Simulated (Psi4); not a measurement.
# Si2NH6 (SMILES [SiH2]N[SiH3]) at U-revPBE/cc-pVDZ

What is the vertical ionisation energy of Si2NH6 at U-revPBE/cc-pVDZ? 

The calculation is run with Psi4 1.11.

2 further runs of the same task are left out: 2 set aside as unsound or not needed. Runs told in other sessions of the task aren't counted.

**1. The structure to begin with**

Si2NH6 has 9 atoms, charge 0, and is taken as a doublet. As SMILES, `[SiH2]N[SiH3]`. The shape is that of a PBE0-D4/def2-TZVP optimisation. This is one conformer, not always the lowest.

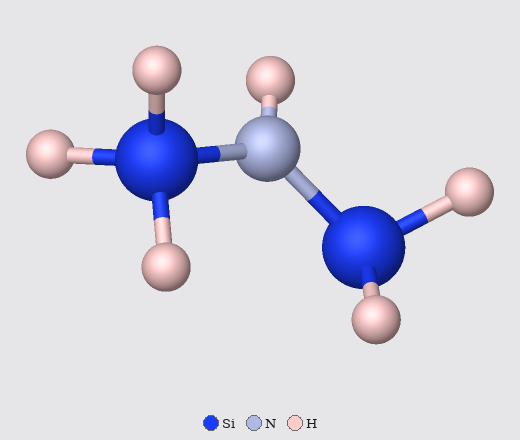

The structure, seen from a chosen angle (silicon blue, nitrogen light blue, hydrogen pink).

**2. A single-point energy at U-revPBE/cc-pVDZ**

The input, h6nsi2.py:

```python
import psi4

psi4.set_memory(2200000000)
psi4.set_num_threads(1)
psi4.core.set_output_file('psi4.out', False)

m = psi4.geometry("""
0 2
Si    -1.200900     0.925300    -0.948400
N      0.196900     0.625800     0.025200
Si     0.611700    -0.820500     0.880200
H     -1.616500    -0.372000    -1.554500
H     -0.842900     1.913400    -2.010900
H      0.764100     1.439300     0.222200
H      1.982600    -1.276500     0.525400
H     -0.378200    -1.853400     0.488500
H      0.571600    -0.627700     2.355400
symmetry c1
""")

psi4.set_options({
    'basis': 'cc-pVDZ',
    'reference': 'uks',
    'puream': True,
    'e_convergence': 1e-09,
    'd_convergence': 1e-08,
    'scf_type': 'pk',
    'dft_radial_points': 99,
    'dft_spherical_points': 590,
    'maxiter': 100,
})

result, w = psi4.energy('REVPBE', return_wfn=True)
psi4.oeprop(w, 'MAYER_INDICES', 'WIBERG_LOWDIN_INDICES', 'MULLIKEN_CHARGES', title='REVPBE')
print('E =', round(result, 9))
```

Run with:

```sh
$ python h6nsi2.py
```

psi4.out:

```text
[...]
  Running in c1 symmetry.
[...]
  Nuclear repulsion =  147.533691464414403
[...]
  Multiplicity = 2
[...]
  Nalpha       = 21
  Nbeta        = 20
[...]
    Number of basis functions: 80
[...]
   @UKS iter   1:  -636.84169315270003   -7.73472e-02   1.03828e-02 DIIS/ADIIS
[...]
   @UKS iter  13:  -637.17201540714495   -3.18323e-12   8.84986e-09 DIIS
[...]
   @S^2 Observed:                7.518176096E-01
[...]
    Orbital Energies [Eh]
    ---------------------
    Alpha Occupied:
       1A    -65.454926     2A    -65.448010     3A    -14.006633
       4A     -5.076905     5A     -5.069367     6A     -3.483876
       7A     -3.482053     8A     -3.481655     9A     -3.476818
      10A     -3.475571    11A     -3.473860    12A     -0.783599
      13A     -0.501331    14A     -0.482859    15A     -0.398125
      16A     -0.344158    17A     -0.323625    18A     -0.308235
      19A     -0.297314    20A     -0.257541    21A     -0.154278
    Alpha Virtual:
      22A     -0.016241    23A      0.028131    24A      0.036709
      25A      0.047448    26A      0.055160    27A      0.067060
[...]
  @UKS Final Energy:  -637.17201540714495
   => Energetics <=
    Nuclear Repulsion Energy =            147.5336914644144031
    One-Electron Energy =               -1173.7379618007041699
    Two-Electron Energy =                 439.8868475302709840
    DFT Exchange-Correlation Energy =     -50.8545926011262139
    Empirical Dispersion Energy =           0.0000000000000000
    VV10 Nonlocal Energy =                  0.0000000000000000
    Total Energy =                       -637.1720154071449542
  UHF NO Occupations:
  HONO-2 :   19  A 1.9998642
  HONO-1 :   20  A 1.9993576
[...]
 Multipole Moments:
 ------------------------------------------------------------------------------------
     Multipole            Electronic (a.u.)      Nuclear  (a.u.)        Total (a.u.)
 ------------------------------------------------------------------------------------
 L = 1.  Multiply by 2.5417464519 to convert [e a0] to [Debye]
 Dipole X            :         -1.0710395            1.4243407            0.3533011
 Dipole Y            :          1.7388910           -1.5412695            0.1976215
 Dipole Z            :          0.0433341            0.1368717            0.1802058
 Magnitude           :                                                    0.4431140
[...]
  Mulliken Charges: (a.u.)
   Center  Symbol    Alpha    Beta     Spin     Total
       1    SI     7.31520  6.53453  0.78067  0.15027
       2     N     3.71821  3.58403  0.13418 -0.30224
       3    SI     6.85318  6.85498 -0.00180  0.29184
       4     H     0.53825  0.50403  0.03423 -0.04228
       5     H     0.54682  0.50175  0.04508 -0.04857
       6     H     0.44176  0.44568 -0.00393  0.11256
       7     H     0.53310  0.52408  0.00902 -0.05717
       8     H     0.52259  0.52280 -0.00021 -0.04538
       9     H     0.53089  0.52813  0.00276 -0.05903
   Total alpha = 21.00000, Total beta = 20.00000, Total charge = -0.00000
[...]
```

On the terminal:

```text
E = -637.172015407
```

Run time: 22 s. Hardware: 1 thread of Intel Xeon 6975P-C (Granite Rapids), shared host; peak memory 1.4 GiB.

**3. The singlet cation: energy and forces at revPBE/cc-pVDZ**

The input, h6nsi2.inp:

```
memory 2200 MB

molecule system {
  1 1
  Si    -1.200900     0.925300    -0.948400
  N      0.196900     0.625800     0.025200
  Si     0.611700    -0.820500     0.880200
  H     -1.616500    -0.372000    -1.554500
  H     -0.842900     1.913400    -2.010900
  H      0.764100     1.439300     0.222200
  H      1.982600    -1.276500     0.525400
  H     -0.378200    -1.853400     0.488500
  H      0.571600    -0.627700     2.355400
  symmetry c1
}

set basis cc-pVDZ
set puream true
set e_convergence 1e-09
set d_convergence 1e-08
set scf_type pk
set dft_radial_points 99
set dft_spherical_points 590

E, wfn = gradient("revpbe", return_wfn=True)
```

Run with:

```sh
$ psi4 -i h6nsi2.inp -o h6nsi2.out -n 1
```

h6nsi2.out:

```text
[...]
  Running in c1 symmetry.
[...]
  Nuclear repulsion =  147.533691464414403
[...]
  Multiplicity = 1
[...]
  Nalpha       = 20
  Nbeta        = 20
[...]
    Number of basis functions: 80
[...]
   @RKS iter   1:  -636.58656992482452    1.77776e-01   9.86194e-03 ADIIS/DIIS
[...]
   @RKS iter  12:  -636.90357506097507   -1.54614e-11   7.17015e-09 DIIS
[...]
    Orbital Energies [Eh]
    ---------------------
    Doubly Occupied:
       1A    -65.725864     2A    -65.633773     3A    -14.260231
       4A     -5.344231     5A     -5.257890     6A     -3.754296
       7A     -3.749103     8A     -3.746784     9A     -3.666208
      10A     -3.661990    11A     -3.661756    12A     -1.019235
      13A     -0.723939    14A     -0.699960    15A     -0.613164
      16A     -0.561244    17A     -0.534210    18A     -0.525122
      19A     -0.477085    20A     -0.457929
[...]
  @RKS Final Energy:  -636.90357506097507
   => Energetics <=
    Nuclear Repulsion Energy =            147.5336914644144031
    One-Electron Energy =               -1164.6046577216320657
    Two-Electron Energy =                 430.7119194013948800
    DFT Exchange-Correlation Energy =     -50.5445282051523890
    Empirical Dispersion Energy =           0.0000000000000000
    VV10 Nonlocal Energy =                  0.0000000000000000
    Total Energy =                       -636.9035750609750721
[...]
 Multipole Moments:
 ------------------------------------------------------------------------------------
     Multipole            Electronic (a.u.)      Nuclear  (a.u.)        Total (a.u.)
 ------------------------------------------------------------------------------------
 L = 1.  Multiply by 2.5417464519 to convert [e a0] to [Debye]
 Dipole X            :         -2.1263470            1.4243407           -0.7020064
 Dipole Y            :          2.5565756           -1.5412695            1.0153061
 Dipole Z            :         -0.7340927            0.1368717           -0.5972210
 Magnitude           :                                                    1.3712521
[...]
  -Total Gradient:
     Atom            X                  Y                   Z
    ------   -----------------  -----------------  -----------------
       1       -0.035743898543     0.015496291128     0.020344495882
       2        0.034377624028    -0.029697874550     0.025168062410
       3       -0.010601324784     0.050705305967    -0.032958550483
       4        0.014517114732     0.003849912509    -0.008577274747
       5        0.008776771032    -0.015245466759    -0.006193205524
       6       -0.011696119931    -0.017280605541    -0.003486127777
       7       -0.006667711616    -0.003695212397     0.006244279948
       8        0.005896230659     0.001825917650     0.004386368153
       9        0.001142284228    -0.005956330920    -0.004933283485
[...]
```

Wall time 27 s (1 thread of Intel Xeon 6975P-C (Granite Rapids), shared host); peak memory 1.5 GiB.

**4. Results**

Level: U-revPBE/cc-pVDZ.

```
                                          quantity          value
                      doublet Si2NH6: total energy  -637.17202 Eh
                     doublet Si2NH6: dipole moment         1.13 D
doublet Si2NH6: HOMO energy (highest over α and β)       -4.20 eV
 doublet Si2NH6: LUMO energy (lowest over α and β)       -2.59 eV
                              doublet Si2NH6: ⟨S²⟩          0.752
                      singlet cation: total energy  -636.90358 Eh
                       singlet cation: HOMO energy      -12.46 eV
                       singlet cation: LUMO energy      -10.24 eV
                     singlet cation: HOMO–LUMO gap        2.22 eV
          singlet cation: largest force on an atom     3.157 eV/Å
vertical ionisation energy (to the singlet cation)       7.305 eV
```

What this shows: Removing an electron at fixed nuclei costs 7.30 eV (705 kJ/mol). Only the singlet of the ionised species was computed; a triplet could lie lower. Mulliken charges (doublet Si2NH6) run from -0.30 on N2 to +0.29 on Si3; they depend strongly on the basis.
